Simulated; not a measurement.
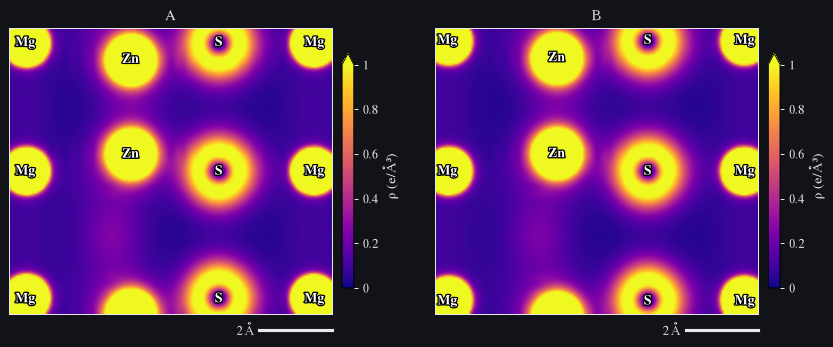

MgZnS. The valence charge density (pseudo) of two cells that differ in size and shape, on the (110) plane of each (indices in the axes of the calculation cell), at one length scale and on one colour scale: B has 17.9 Å³ an atom and A 16.8.

Space group P-42₁m; a generated structure, not necessarily the stable one.

Computed with DFT PBE, scalar-relativistic, plane waves, PAW.

The density is the valence pseudo-density of a PAW calculation; it isn't the true density close to the nuclei.

The larger cell:

```yaml
crystal:
  lattice:
    - [5.10234, 0.00000, 0.00000]
    - [0.00000, 5.10234, 0.00000]
    - [0.00000, 0.00000, 8.23087]
  atoms:
    - { symbol: Mg, position: [0.25097, 0.75097, 0.33477] }
    - { symbol: Mg, position: [0.74903, 0.24903, 0.33477] }
    - { symbol: Mg, position: [0.75097, 0.74903, 0.66523] }
    - { symbol: Mg, position: [0.24903, 0.25097, 0.66523] }
    - { symbol: Zn, position: [0.31593, 0.18407, 0.03263] }
    - { symbol: Zn, position: [0.68407, 0.81593, 0.03263] }
    - { symbol: Zn, position: [0.81593, 0.31593, 0.96737] }
    - { symbol: Zn, position: [0.18407, 0.68407, 0.96737] }
    - { symbol: S, position: [0.24899, 0.25101, 0.33952] }
    - { symbol: S, position: [0.75101, 0.74899, 0.33952] }
    - { symbol: S, position: [0.25101, 0.75101, 0.66048] }
    - { symbol: S, position: [0.74899, 0.24899, 0.66048] }
```

The smaller cell: a = 5.017 Å, b = 5.017 Å, c = 8.002 Å, α = 90.00°, β = 90.00°, γ = 90.00°.

Q: What does the compression do to the bonding and the properties?

A: From the larger cell to the smaller, one Mg–S contact goes from 2.68 to 2.64 Å; Zn–S goes from 2.57 to 2.49 Å, and the density at its midpoint from 0.32 to 0.37 e/Å³; the pressure goes from 0.0 to 4.2 GPa.

Wall time of the runs with 12 atoms in the input: PBE cell relaxation, 16 s on 4 threads; PBE fixed-volume relaxation, 1.9 min on one thread. They ran on Intel Xeon 6975P-C (Granite Rapids). Launch command of the longer: `dft run input.yaml --threads 1 --pin off --max-ram 2560MiB --backend cpu --events-out ev --progress --plain --runs-dir out`. The times give a sense of scale, and aren't a controlled comparison. The hosts were shared with other jobs. The program was a development build.
